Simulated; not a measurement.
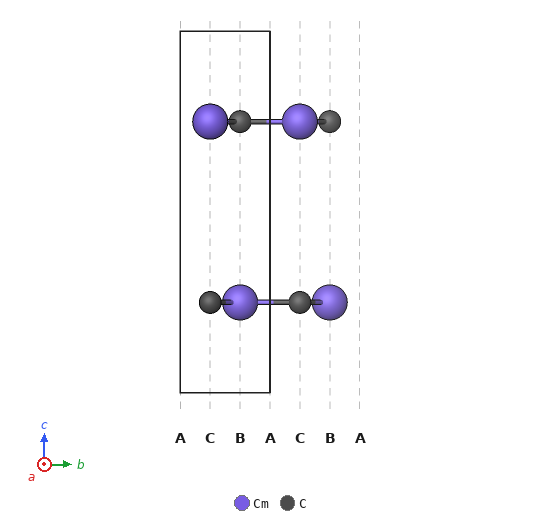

The picture looks along a close-packed row of the hexagonal mesh; c points upwards. The dashed lines mark the three columns A (0, 0), B (1/3, 2/3) and C (2/3, 1/3). The sequence starts with the first layer at or above the cell's origin.

System CmC; source of the atomic positions: the end point of a relaxation at fixed volume with the program, DFT LDA, scalar-relativistic, plane waves, PAW; the starting structure was generated, so it need not be a known form of this composition.

**Read off the stacking sequence over one period.**

Cm(B)+C(C) – C(B)+Cm(C) (two layers in 13.24 Å).

**How are the C layers alone stacked?**

C layers alone: CB, the hexagonal type.

**Which positions between or in the C layers do the other atoms fill?**

Cm: two in-plane triangular sites (per hexagonal cell). Two of the two gaps between C layers are empty, 6.62 Å wide.

Cost: the LDA fixed-volume relaxation behind this (4 atoms in its input) took 46 s of wall time on 4 threads (processor not recorded). The program was a development build.
